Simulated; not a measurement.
# P on Ag(111): the work function

The potential energy of an electron, averaged over planes parallel to the surface, for a clean slab of Ag(111) and one with P on its upper face (PBE). Zero is each slab's Fermi level.

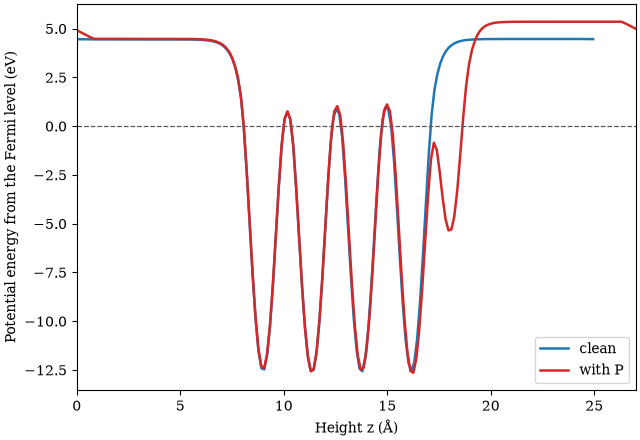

There is one P atom to 14.5 Å² of surface. P raises the work function of the covered face from 4.47 to 5.35 eV; the bare lower face of the same slab stays at 4.48 eV. A rise means that the layer carries a dipole with its negative end outwards, of 0.07 e Å for each adsorbate. The slopes at the cell's edges are the counter-step of the dipole correction.

Values given without a source come from calculations.

What the underlying runs cost (PBE, cutoff 420 eV), all on 4 threads of Arm Neoverse V1, shared host:

| run | formula | atoms | k-mesh | wall time |
| --- | --- | --- | --- | --- |
| relaxation of atoms | Ag | 4 | 12×12×1 | 11 s |
| relaxation of atoms and DOS | Ag8P | 18 | 6×6×1 | 4.4 min |
